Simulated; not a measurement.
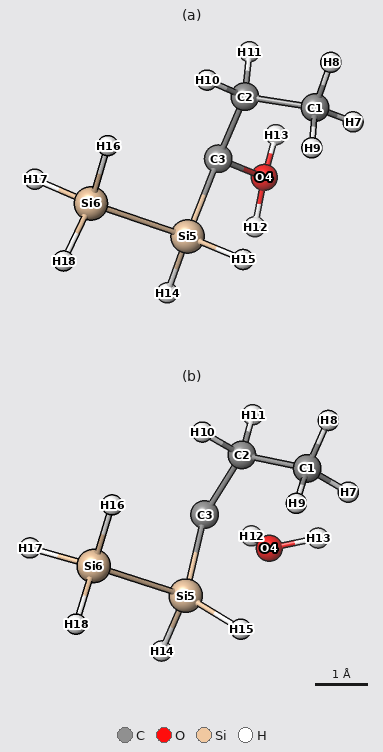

The structure of C3H12OSi2 before (top) and after (bottom) a relaxation, at one scale.

A ball-and-stick model, seen from a free direction.

The run was meant to prepare an end point of a later path (hydrogen shift) calculation, from a guessed geometry; whether the relaxed structure still is that end point isn't judged here.

All numbers below come from an electronic-structure code, RKS CAM-B3LYP-D4/6-31G. (no spin polarisation; force threshold 0.02 eV/Å; at most 50 steps)

Summarise the run.

Answer. The relaxation stopped without meeting its thresholds, so the last structure isn't shown to be converged. It used up its limit of 50 steps. The largest moves after the best rigid fit, 1.27 Å, are those of H12 and H13. By element the largest moves are H 1.27 Å, C 0.28 Å, O 0.22 Å, Si 0.17 Å. Some distances before and after: C3–O4 1.462 → 1.820 Å, C1–C2 1.492 → 1.539 Å, Si5–H14 1.453 → 1.500 Å, C1–H9 1.137 → 1.094 Å. Among the angles between lasting bonds that change: H12–O4–H13 144.1° → 114.5°, C3–Si5–H15 109.4° → 120.9°, C3–C2–H10 111.0° → 103.1°. Among other motions, groups turn about C2–C3 by about 25°. After 41 accepted moves (49 points after the start) the energy has fallen by 37.0 kcal/mol. The largest force component goes from 4.8 to 0.069 eV/Å. The line search rejected the trial steps at points 22, 25, 28, 29, 34, 36, 40, 46 of the run, counted from 0. The forces were under the threshold at step 23 (counted from 0), but the run went on from there. Cost: 2.9 min on 2 threads of Intel(R) Xeon(R) Platinum 8488C (Sapphire Rapids), on a shared host, peak memory 0.32 GiB.
